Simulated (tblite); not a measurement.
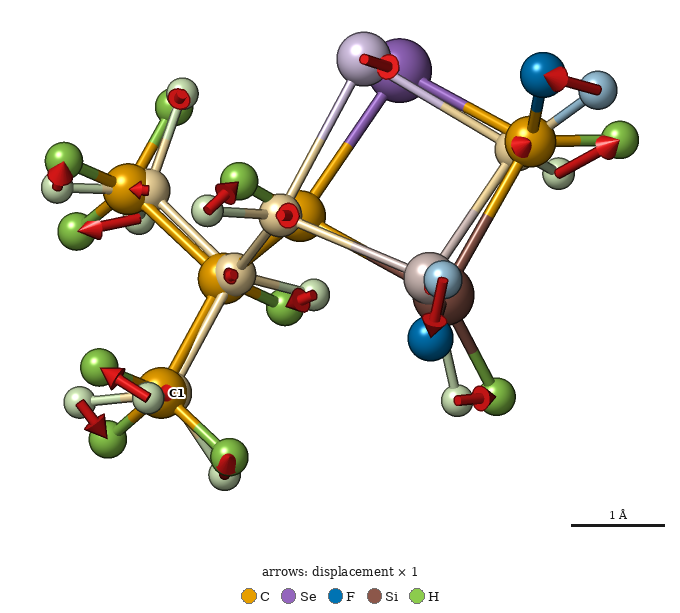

This is a relaxation of C₅H₁₀F₂SeSi. The starting structure is drawn faded, the final one solid; red arrows show the displacements, at their true length. The two geometries are superimposed by the best rigid fit.

Style: ball-and-stick. Shown from a free direction.

Level of theory: GFN2-xTB geometry optimisation, gas phase (tblite). 

What did the optimiser do to the structure, and how much energy did it gain?

An H atom moves most after the best rigid fit: 1.08 Å. Largest moves by element: H 1.08 Å, F 0.86 Å, Se 0.75 Å, C 0.40 Å, Si 0.36 Å. Some distances before and after: C–Si 1.847 → 1.925 Å, C–Se 1.958 → 2.023 Å, F–Si 1.672 → 1.607 Å, C–Se 1.938 → 1.989 Å. Bond angles that change, for instance: Se–C–H 115.1° → 106.7°, C–Si–H 111.5° → 118.6°, Si–C–H 113.2° → 119.8°. Among other motions, torsion angles change about C–C by about 50°, C–Si by about 35°, C–Se by about 30°. Over 139 geometry steps the energy falls by 0.760 eV. The run took 2.3 s on 1 thread of Arm Neoverse N1, on a shared host.
